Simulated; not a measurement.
# WS2/WSe2 (heterobilayer): converging the G0W0 gap

How do accuracy and time trade against each other in G0W0 on WS2/WSe2 (heterobilayer)?

Calculated with an electronic-structure code; G0W0 on PBE, plane waves, PAW.

## 1. The starting structure

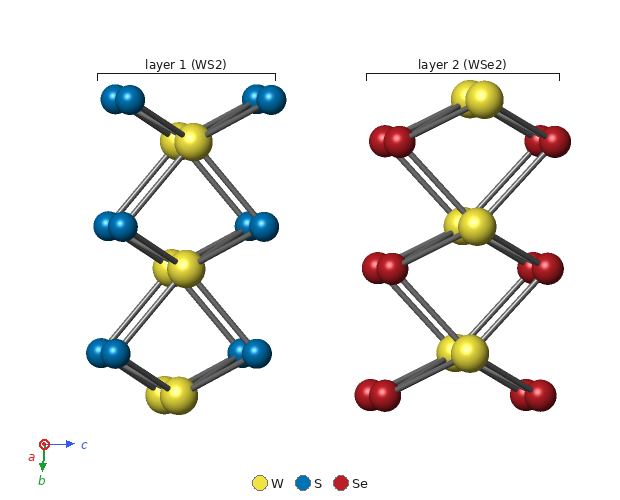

Start, viewed from the side, with the c axis across the page; tungsten yellow, sulfur blue, selenium red. 2×3×1 cells are drawn.

The cell holds 6 atoms: 2 W, 2 S and 2 Se. Its edges and angles: a = 3.217 Å, b = 3.217 Å, c = 42.200 Å, α = 90.0°, β = 90.0°, γ = 120.0°. Regions: layer 1 (WS2), 3 atoms (1 W and 2 S); layer 2 (WSe2), 3 atoms (1 W and 2 Se). Vacuum lies along c.

The structure was relaxed with PBE-D3(BJ). The runs that relaxed it are not among those shown. Spin-orbit coupling is left out unless a step names it. The default PAW set here is soft_2. Its files were made with PBE. The Coulomb interaction is cut off across the vacuum.

## 2. 303 empty bands, screening to 50 eV

Now the one-shot GW correction: screening in the RPA, then the self-energy of the levels asked for.

File input.yaml:

```yaml
crystal:
  lattice:
    - [3.2169147064, 0.0, 0.0]
    - [-1.6084573532, 2.7859298575, 0.0]
    - [0.0, 0.0, 42.2]
  atoms:
    - { symbol: W, position: [0.3333333333, 0.6666666667, 0.4241976863] }
    - { symbol: S, position: [0.6666666667, 0.3333333333, 0.4610237451] }
    - { symbol: S, position: [0.6666666667, 0.3333333333, 0.3873417235] }
    - { symbol: W, position: [0.6666666667, 0.3333333333, 0.5721340865] }
    - { symbol: Se, position: [0.3333333333, 0.6666666667, 0.6126582765] }
    - { symbol: Se, position: [0.3333333333, 0.6666666667, 0.5316312001] }
  periodic: [true, true, false]
kpoints:
  mp_grid: { grid: [9, 9, 1] }
hamiltonian:
  xc: pbe
scf:
  occupations: { method: fixed }
gw:
  n_empty_bands: 303
  ecut_chi: 50
  qp_bands: [v2, c2]
  qp_kpoints: band_edges
  screening: { model: contour_deformation }
```

Command:

```sh
dft run input.yaml --threads 3 --pin off --max-ram 92160MiB --backend cuda --events-out ev --progress --plain --runs-dir out --devices 1 --max-vram 13GiB  # rebuilt from the run's record
```

Numbers of over 12 decimals in the logs are rounded to 6 here.

What it wrote:

```text
GPUs: using 1 of 1 available (devices: 1).
Engine: dft, x86_64-unknown-linux-gnu
Pseudopotentials: kind: paw
Pseudopotential: W, paw, valence charge 14, recommended cutoff 420 eV (normal), W.paw
Pseudopotential: S, paw, valence charge 6, recommended cutoff 420 eV (normal), S.paw
Pseudopotential: Se, paw, valence charge 16, recommended cutoff 420 eV (normal), Se.paw
Functional definition: PBE
  parameter kappa = 0.804
  parameter beta = 0.066725
  exchange = pbe_x(kappa = kappa, mu = beta*pi^2/3)
  correlation = pbe_c(beta = beta)
device memory: the entry about to start is reckoned to put 4.4 GiB on a device that reports 34.5 GiB free (of which the cap on the GPU budget leaves the run 13.0 GiB)
GPU FFT provider: cuFFT
GPU libraries: cuBLAS 13.8.2, cuFFT 12.4.0, cuSOLVER 12.3.4
Crystal: 6 atoms, lattice volume = 378.201 Å³
Basis set: ecut = 420 eV, 7521 PW (Γ)
Bands: 44, of which v1, the nominal top of the filled ones, is band 36 counted from 1 (35 counted from 0)
Symmetry: 6 space group operations
Space group: P3m1 (ITA 156), of the structure as read, at distance tolerance 7.2e-5 Å
k-points: 12 of 81 (time reversal used)
Non-local potential: W, projectors of the file, l = 0: 3, l = 1: 2, l = 2: 2, l = 3: 1
Non-local potential: S, projectors of the file, l = 0: 2, l = 1: 2, l = 2: 2
Non-local potential: Se, projectors of the file, l = 0: 2, l = 1: 2, l = 2: 3, l = 3: 1
PAW form: soft (Blöchl's): semilocal exchange-correlation on the pseudo side does not see the compensation charge
PAW one-centre angular grid: W, 590 points (default); XC on 64 Gauss nodes
PAW one-centre angular grid: S, 110 points (default); XC on 64 Gauss nodes
PAW one-centre angular grid: Se, 590 points (default); XC on 64 Gauss nodes
Initial density: superposition of atomic densities (neutral atoms: chi_scale 0, normalization atom), corrected by the library's trained network
Initial wavefunctions: pseudopotential atomic-orbital guess
GPU buffer pool allocated for 165888 grid points (all kernels)
GPU transforms: local potential and band sums: pruned to the plane-wave sphere, on 24×24×288
Functional: x = pbe(κ = 0.804, μ = 0.219515), c = pbe(β = 0.066725)
SCF iter   1: F=—  HF=-33515.924064 eV  |F-HF|=—  |Δ(HF+E_count)|=         —  Δρ=2.84e-3  dr2=7.32e-2  ethr=1.77e-3  ⟨swp⟩=7.2  Hψ=2444  notcnv=0  defer=68
preconditioner: auto → Resta (q_TF=auto, 2.069 Å⁻¹)  ε∞=2.8  [insulator: Δε(μ)=1.105 eV  Ē_g=8.579 eV  n_scr=26 (ndim 8)  ℏωp=11.5 eV  f_vac=0.691  ε∞_Penn≈2.8  vacuum switching on, ρ_ref=5.3e-3 e/Å³]
SCF iter   2: F=—  HF=-33515.937871 eV  |F-HF|=—  |Δ(HF+E_count)|=   1.38e-2  Δρ=2.11e-3  dr2=1.13e-1  ethr=1.02e-4  ⟨swp⟩=4.2  Hψ=1277  notcnv=0  defer=71
SCF iter   3: F=—  HF=-33515.930900 eV  |F-HF|=—  |Δ(HF+E_count)|=   6.97e-3  Δρ=1.14e-3  dr2=6.43e-3  ethr=1.02e-4  ⟨swp⟩=2.9  Hψ=724  notcnv=0  defer=72
SCF iter   4: F=—  HF=-33515.933355 eV  |F-HF|=—  |Δ(HF+E_count)|=   2.45e-3  Δρ=5.06e-4  dr2=3.07e-3  ethr=8.92e-6  ⟨swp⟩=3.8  Hψ=938  notcnv=0  defer=72
SCF iter   5: F=—  HF=-33515.933265 eV  |F-HF|=—  |Δ(HF+E_count)|=   8.99e-5  Δρ=1.27e-4  dr2=8.98e-5  ethr=4.26e-6  ⟨swp⟩=2.8  Hψ=824  notcnv=0  defer=72
SCF iter   6: F=—  HF=-33515.933290 eV  |F-HF|=—  |Δ(HF+E_count)|=   2.50e-5  Δρ=7.00e-5  dr2=4.41e-5  ethr=1.25e-7  ⟨swp⟩=3.5  Hψ=1089  notcnv=0  defer=72
SCF iter   7: F=—  HF=-33515.933291 eV  |F-HF|=—  |Δ(HF+E_count)|=   1.20e-6  Δρ=2.93e-5  dr2=5.90e-6  ethr=6.13e-8  ⟨swp⟩=3.1  Hψ=818  notcnv=0  defer=72
SCF iter   8: F=—  HF=-33515.933293 eV  |F-HF|=—  |Δ(HF+E_count)|=   1.15e-6  Δρ=1.12e-5  dr2=9.33e-7  ethr=8.19e-9  ⟨swp⟩=3.4  Hψ=966  notcnv=0  defer=72
SCF iter   9: F=—  HF=-33515.933293 eV  |F-HF|=—  |Δ(HF+E_count)|=   2.01e-7  Δρ=7.26e-6  dr2=4.41e-7  ethr=1.30e-9  ⟨swp⟩=3.8  Hψ=1100  notcnv=0  defer=72
SCF iter  10: F=-33515.933293 eV  HF=-33515.933293 eV  |F-HF|=1.34e-8  |Δ(HF+E_count)|=   6.72e-8  Δρ=2.22e-6  dr2=2.67e-8  ethr=1.39e-10  ⟨swp⟩=16.5  Hψ=3196  notcnv=0
SCF 1 converged in 10 iterations: F = -33515.933293 eV  dr2 = 2.67e-8
  greatest PAW one-centre occupation: 1.000 electrons in one spin orbital (limit 2), on the Se atom at site 5 (counted from 0), in its partial waves of l = 2
device memory: the entry about to start is reckoned to put 5.4 GiB (of the 5.5 GiB reckoned in all, the device holds 0.1 GiB already) on a device that reports 32.1 GiB free (of which the cap on the GPU budget leaves the run 12.9 GiB)
NSCF: frozen V_eff on 12 k-points
the band table was solved once the SCF had ended and its energy, with any forces and stress, was formed, with the checks that follow a solve (3025 applications of the Hamiltonian). They found nothing against the state; the energy, forces and stress were not computed again (output.eigenvalues in the input reference)
device memory: the entry about to start is reckoned to put 6.4 GiB on a device that reports 34.8 GiB free (of which the cap on the GPU budget leaves the run 13.0 GiB)
NSCF: frozen V_eff on 12 k-points
[...]
NSCF: frozen V_eff on 1 k-points
SCF converged after 10 iterations
Free energy (F): -33515.933293 eV
Harris-Foulkes:  -33515.933293 eV  (|F-HF|=1.34e-8)
Internal energy: -33515.933293 eV  (E = F + TS)
E sigma→0 (E₀):  -33515.933293 eV
Fermi energy:    -5.040141 eV
--- Per-component energies (eV) ---
  E_band       = -2278.052306
  E_kinetic    = 1356.163809
  E_local      = -361395.427440  (includes V_loc(G=0)·N_el)
  E_nonlocal   = -1132.679899
  E_hartree    = 179784.404753
  E_xc         = -938.857228
  E_vxc        = -852.034837  (∫ρ·V_xc dr)
  E_paw        = -22148.547880  (= ΣΔE_a)
  E_vpaw       = 177.184747  (= ΣTr[D̂ρ^β])
  E_aug_tail   = -0.001320  (compensation charges beyond the density's cutoff)
  E_ewald      = 170959.011913
  E_smearing   = -0.000000  (= −TS)
  E_closure    = 0.000000  (closes the sum)
  Σ components = -33515.933293   (vs F -33515.933293, Δ=0.00e0)
--- Band table (eV; the first three rows and the last of 12) ---
  k-point 0: bands = [... 32 lower, -5.9987, -5.9987, -5.8502, -5.1055, -2.9256, -2.9256, -2.7348, -2.7348, ... 4 higher]
  k-point 1: bands = [... 32 lower, -6.3262, -6.1223, -5.8718, -5.3745, -3.0620, -2.9998, -2.9061, -2.5731, ... 4 higher]
  k-point 2: bands = [... 32 lower, -6.6338, -6.4866, -6.3234, -5.9884, -3.4400, -3.1911, -3.0313, -2.6942, ... 4 higher]
  k-point 11: bands = [... 32 lower, -7.9148, -7.5718, -5.7546, -5.0401, -4.0617, -3.0613, -2.7252, -2.0422, ... 4 higher]
--- G₀W₀: contour deformation, 7 samples at zero and on the imaginary axis and 2 off it, 81 q-points, 303 empty bands' worth ---
  eigenvalues of the whole cell's RPA ε∞ on this k-mesh (on a slab, of 1 + 4πα/V) = 1.2502, 5.1026, 5.1026; static W/v taken at q = 0 is 0.368519
  band pass: the eigensolver left bands unlocked in 1 slot; of largest residual, k=4: 1 band unlocked, the lowest band 343 (counted from 1), max residual 2.89e-5 eV over all its bands; `*` marks the rows of those k-points, and any row can be off: every row's sums read bands of every k-point
  bands read: the sum over 339 bands ends inside a degenerate multiplet in 1 slot, whose members it reads at an even weight; the widest, k=0: bands 339 to 340 (counted from 1) at 1/2 each
  gw.qp_kpoints: band_edges: 9 of 12 stored k-points solved, in 1 pass; an edge of the gap read off the rows below is read off those points alone
    valence top: of the k-points left out ik 7 came nearest to being solved in a further pass, in band 36 (counted from 1, as in the quasiparticle table): it holds the edge there only if its correction is more favourable than any solved in that band by at least 0.567 eV; those differ by 0.187 eV
    conduction bottom: of the k-points left out ik 5 came nearest to being solved in a further pass, in band 37 (counted from 1, as in the quasiparticle table): it holds the edge there only if its correction is more favourable than any solved in that band by at least 0.473 eV; those differ by 0.209 eV
    ik  band        ε_KS         Σx   Σc(E_QP)       V_xc       Z   E_QP_lin       E_QP  E_QP is
     0    35     -5.8502   -18.1655     1.2102   -16.9314  0.7432    -5.8741    -5.8741  root
     0    36     -5.1055   -19.0749     0.9188   -18.2624  0.7512    -4.9993    -4.9991  root
     0    37     -2.9256   -13.6498    -3.7774   -18.2529  0.7471    -2.0812    -2.1000  root
     0    38     -2.9256   -13.6498    -3.7774   -18.2529  0.7471    -2.0812    -2.1000  root
     1    35     -5.8718   -18.4480     1.2528   -17.1875  0.7435    -5.8795    -5.8795  root
     1    36     -5.3745   -19.0754     1.0768   -18.0852  0.7499    -5.2880    -5.2878  root
     1    37     -3.0620   -13.3896    -3.6544   -17.8006  0.7439    -2.2895    -2.3055  root
     1    38     -2.9998   -13.7756    -3.7332   -18.2855  0.7476    -2.2065    -2.2231  root
     3    35     -6.3853   -18.5179     1.6211   -16.8656  0.7350    -6.4165    -6.4165  root
     3    36     -5.9786   -18.9807     1.8933   -17.0390  0.7522    -6.0271    -6.0270  root
     3    37     -3.2475   -15.2931    -3.8525   -19.9318  0.7370    -2.4434    -2.4614  root
     3    38     -3.2054   -13.8638    -3.7258   -18.2623  0.7448    -2.5206    -2.5328  root
     4    35     -6.2032   -17.9544     1.6702   -16.1747  0.7467    -6.3130    -6.3127  root *
     4    36     -5.7380   -18.3809     1.8925   -16.4079  0.7588    -5.8186    -5.8184  root *
     4    37     -3.0656   -16.3444    -4.1793   -21.3411  0.7308    -2.2267    -2.2482  root *
     4    38     -2.6818   -15.2686    -4.2501   -20.2666  0.7253    -1.9127    -1.9340  root *
     6    35     -6.5151   -18.6726     2.0610   -16.4950  0.7477    -6.6319    -6.6316  root
     6    36     -5.8449   -19.3288     1.5014   -17.8594  0.7440    -5.8129    -5.8129  root
     6    37     -3.7116   -13.4003    -3.3548   -17.3899  0.7539    -3.0681    -3.0769  root
     6    38     -3.2776   -13.8380    -3.5306   -18.0474  0.7492    -2.5877    -2.5989  root
     8    35     -6.3269   -18.4536     1.4059   -17.0292  0.7455    -6.3455    -6.3454  root
     8    36     -5.5010   -18.0953     1.3566   -16.7002  0.7535    -5.5396    -5.5396  root
     8    37     -3.1280   -16.3391    -3.9815   -21.1164  0.7316    -2.3126    -2.3322  root
     8    38     -2.5125   -15.5007    -4.3058   -20.5502  0.7246    -1.7480    -1.7688  root
     9    35     -6.4892   -19.2503     1.4221   -17.8715  0.7385    -6.4460    -6.4459  root
     9    36     -5.6562   -18.8273     1.2863   -17.5751  0.7447    -5.6221    -5.6220  root
     9    37     -3.5763   -13.5685    -3.3634   -17.5485  0.7538    -2.9513    -2.9596  root
     9    38     -3.0375   -13.7857    -3.4931   -17.9296  0.7484    -2.3758    -2.3869  root
    10    35     -6.1283   -18.7443     1.0175   -17.7827  0.7452    -6.0724    -6.0724  root
    10    36     -5.3583   -18.3086     0.9915   -17.3463  0.7489    -5.3290    -5.3290  root
    10    37     -3.5200   -15.8434    -3.5167   -20.1096  0.7411    -2.7558    -2.7705  root
    10    38     -2.8151   -15.0416    -3.6398   -19.3636  0.7439    -2.1208    -2.1329  root
    11    35     -5.7546   -18.7446     0.6732   -18.1608  0.7482    -5.6653    -5.6652  root
    11    36     -5.0401   -18.3565     0.7264   -17.6855  0.7504    -4.9847    -4.9846  root
    11    37     -4.0617   -15.7870    -3.1929   -19.7193  0.7488    -3.3106    -3.3223  root
    11    38     -3.0613   -15.7576    -3.4992   -19.9777  0.7462    -2.3284    -2.3404  root
```

The job ended after 38 s (1 × NVIDIA H100 80GB HBM3 (shared by 6 runs) with 3 threads of AMD EPYC 7R13 (Zen 3), shared host; peak memory 2 GiB; 47 s of CPU time).

In the SCF lines HF is the Harris–Foulkes energy and dr2 the Hartree energy of the density residual, in eV; the loop may stop once dr2 is under the threshold and the program's other checks hold. Hψ counts applications of the Hamiltonian.

Numbers from this step:

| Property | Result |
| --- | --- |
| bands summed | 339 |
| plane waves in the screening matrix | 283 |
| q-points in the mesh | 81 |
| G0W0 gap on the mesh | 1.662 eV |
| k of the valence top | 0.3333, 0.3333, 0 |
| k of the conduction bottom | 0.3333, 0.3333, 0 |
| starting gap on the mesh | 0.9784 eV |
| Z at the valence top | 0.7504 |
| Z at the conduction bottom | 0.7488 |
| least direct G0W0 gap on the computed points | 1.662 eV |

The gap on the mesh goes from 0.98 eV to 1.66 eV, a correction of +0.68 eV. Between the two edge states, bare exchange in place of the xc potential would open the gap by 4.60 eV, and correlation takes back 3.92 eV.

## 3. 733 empty bands, screening to 90 eV

Bands and screening cutoff are moved together, since each hides the error of the other.

Changes to input.yaml since step 2:

```diff
@@ -19,5 +19,6 @@
   occupations: { method: fixed }
+  convergence: { dr2_threshold: 1.0e-10 }
 gw:
-  n_empty_bands: 303
-  ecut_chi: 50
+  n_empty_bands: 733
+  ecut_chi: 90.0
   qp_bands: [v2, c2]
```

What it wrote:

```text
GPUs: using 1 of 1 available (devices: 1).
[...]
GPU FFT provider: cuFFT
GPU libraries: cuBLAS 13.8.2, cuFFT 12.4.0, cuSOLVER 12.3.4
Crystal: 6 atoms, lattice volume = 378.201 Å³
Basis set: ecut = 420 eV, 7521 PW (Γ)
Bands: 44, of which v1, the nominal top of the filled ones, is band 36 counted from 1 (35 counted from 0)
[... 1 set-up line as in the run before ...]
[...]
k-points: 12 of 81 (time reversal used)
[...]
GPU buffer pool allocated for 165888 grid points (all kernels)
[...]
SCF iter   1: F=—  HF=-33515.924064 eV  |F-HF|=—  |Δ(HF+E_count)|=         —  Δρ=2.84e-3  dr2=7.32e-2  ethr=1.77e-3  ⟨swp⟩=7.2  Hψ=2444  notcnv=0  defer=68
[...]
SCF iter  14: F=-33515.933293 eV  HF=-33515.933293 eV  |F-HF|=2.62e-10  |Δ(HF+E_count)|=  2.04e-10  Δρ=6.24e-8  dr2=1.61e-11  ethr=1.00e-12  ⟨swp⟩=18.2  Hψ=2895  notcnv=0
SCF 1 converged in 14 iterations: F = -33515.933293 eV  dr2 = 1.61e-11
[...]
NSCF: frozen V_eff on 12 k-points
[...]
G₀W₀ screening: q 1/12
[... further progress lines ...]
[...]
SCF converged after 14 iterations
Free energy (F): -33515.933293 eV
[...]
Internal energy: -33515.933293 eV  (E = F + TS)
E sigma→0 (E₀):  -33515.933293 eV
Fermi energy:    -5.039701 eV
[...]
--- Band table (eV; the first three rows and the last of 12) ---
  k-point 0: bands = [... 32 lower, -5.9983, -5.9983, -5.8498, -5.1051, -2.9252, -2.9252, -2.7344, -2.7344, ... 4 higher]
  k-point 1: bands = [... 32 lower, -6.3258, -6.1219, -5.8713, -5.3741, -3.0616, -2.9994, -2.9057, -2.5726, ... 4 higher]
  k-point 2: bands = [... 32 lower, -6.6334, -6.4861, -6.3230, -5.9880, -3.4395, -3.1906, -3.0309, -2.6938, ... 4 higher]
  k-point 11: bands = [... 32 lower, -7.9144, -7.5713, -5.7541, -5.0397, -4.0613, -3.0608, -2.7248, -2.0418, ... 4 higher]
[...]
0    35     -5.8498   -18.1655     0.9498   -16.9313  0.7379    -6.1358    -6.1341  root
     0    36     -5.1051   -19.0748     0.6058   -18.2624  0.7450    -5.3123    -5.3117  root
     0    37     -2.9252   -13.6498    -4.0648   -18.2529  0.7416    -2.3795    -2.3869  root
     0    38     -2.9252   -13.6498    -4.0648   -18.2529  0.7416    -2.3795    -2.3869  root
     1    35     -5.8713   -18.4479     0.9831   -17.1874  0.7381    -6.1503    -6.1487  root
     1    36     -5.3741   -19.0754     0.7697   -18.0852  0.7440    -5.5953    -5.5945  root
     1    37     -3.0616   -13.3896    -3.9307   -17.8005  0.7380    -2.5756    -2.5814  root
     1    38     -2.9994   -13.7756    -4.0186   -18.2855  0.7418    -2.5021    -2.5081  root
[...]
11    35     -5.7541   -18.7446     0.3914   -18.1608  0.7428    -5.9471    -5.9465  root
    11    36     -5.0397   -18.3564     0.4444   -17.6855  0.7454    -5.2670    -5.2662  root
    11    37     -4.0613   -15.7870    -3.4910   -19.7193  0.7422    -3.6163    -3.6200  root
    11    38     -3.0608   -15.7576    -3.8050   -19.9776  0.7395    -2.6421    -2.6458  root
```

It took 1.8 min on 1 × NVIDIA H100 80GB HBM3 (shared by 6 runs) with 3 threads; peak memory 3.7 GiB.

Numbers from this step:

```
bands summed                                 : 769
plane waves in the screening matrix          : 791
q-points in the mesh                         : 81
G0W0 gap on the mesh                         : 1.646 eV
k of the valence top                         : 0.3333, 0.3333, 0
k of the conduction bottom                   : 0.3333, 0.3333, 0
starting gap on the mesh                     : 0.9784 eV
Z at the valence top                         : 0.7454
Z at the conduction bottom                   : 0.7422
least direct G0W0 gap on the computed points : 1.646 eV
```

Against the run with 9×9×1 mesh, 303 empty bands, screening to 50 eV, the gap moves by −0.016 eV.

## 4. Convergence and cost

Times are wall times on 1 × NVIDIA H100 80GB HBM3 (shared by 6 runs) with 3 threads of AMD EPYC 7R13 (Zen 3), shared host, good to a factor of about two.

```tsv
mesh	files	frequency	bands summed	cutoff (eV)	start (eV)	G0W0 (eV)	time	host memory (GiB)
9×9×1	default PAW	contour deformation	339	50	0.978	1.662	38 s	2.0
9×9×1	default PAW	contour deformation	769	90	0.978	1.646	1.8 min	3.7
```

How the two edges are built up, in eV (the quasiparticle level is the starting level plus Σx plus Σc less Vxc):

```tsv
run	edge	start	Σx	Σc	Vxc	Z	QP
339 bands	valence top	-5.04	-18.36	0.73	-17.69	0.75	-4.98
339 bands	conduction bottom	-4.06	-15.79	-3.19	-19.72	0.75	-3.32
769 bands	valence top	-5.04	-18.36	0.44	-17.69	0.75	-5.27
769 bands	conduction bottom	-4.06	-15.79	-3.49	-19.72	0.74	-3.62
```

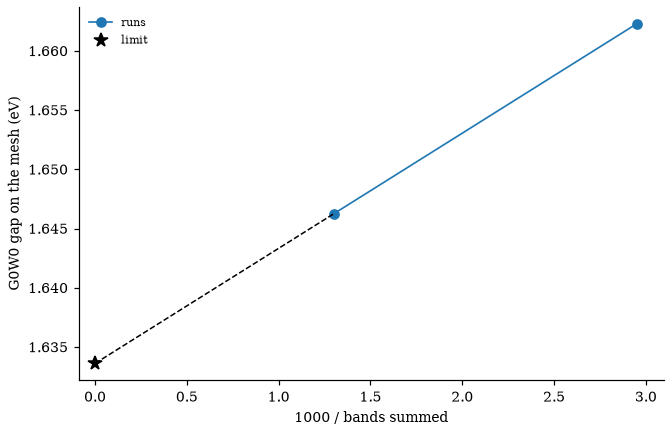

The gap against one over the number of bands; the dashed line carries the two highest rungs to the limit.

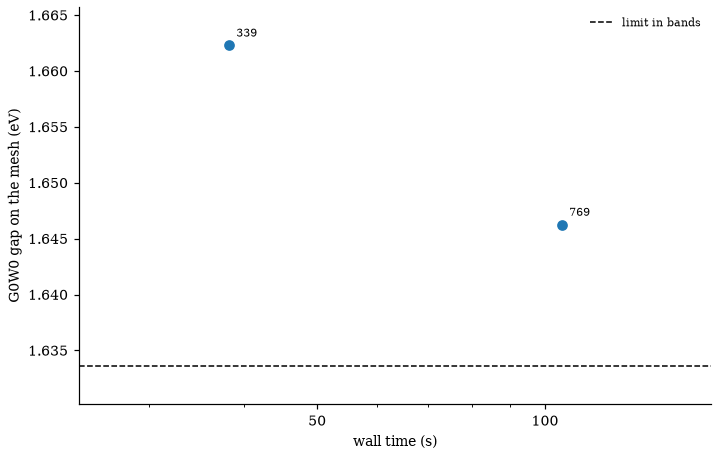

Result against wall time.

## 5. Outcome

| Item | Value |
| --- | --- |
| 339 bands, 50 eV | 1.662 eV |
| 769 bands, 90 eV | 1.646 eV |
| estimated limit in bands and cutoff | 1.63 eV |
| mesh and start | 9×9×1, PBE |

**Reading.** A line in one over the bands through the two rungs gives 1.63 eV, −0.01 eV from the top rung; with two points alone it is an unchecked estimate. The rungs stand 0.03 eV (339 bands) and 0.01 eV (769 bands) from it. From 339 to 769 bands the gap moves by −0.02 eV while the time grows 2.8-fold. Σc changes by −0.28 eV at the valence top and −0.30 eV at the conduction bottom, so the levels themselves move more than the gap between them. The mesh in the plane is coarse for a sheet; gap and any exciton binding can still move on denser ones. The many-body steps are scalar-relativistic: spin-orbit coupling is not in them.

[Paths, hosts, dates, memory and timing lines, banners, echoed tables and standing remarks are left out of the program output.]

[Logs are printed without paths, hosts, clocks, repeated set-up lines and the standing remarks that a program may print on its own settings, such as how far it seeks lower states.]

[Runs of the session that timed out or met a known fault of the program may be left out.]

[Cells called generated may have been cut or substituted from an entry of the Crystallography Open Database or the Materials Project.]

[Hosts, paths, dates, database ids (printed as entryN), source tags and the programs' standing remarks are cut or masked in the printed files.]
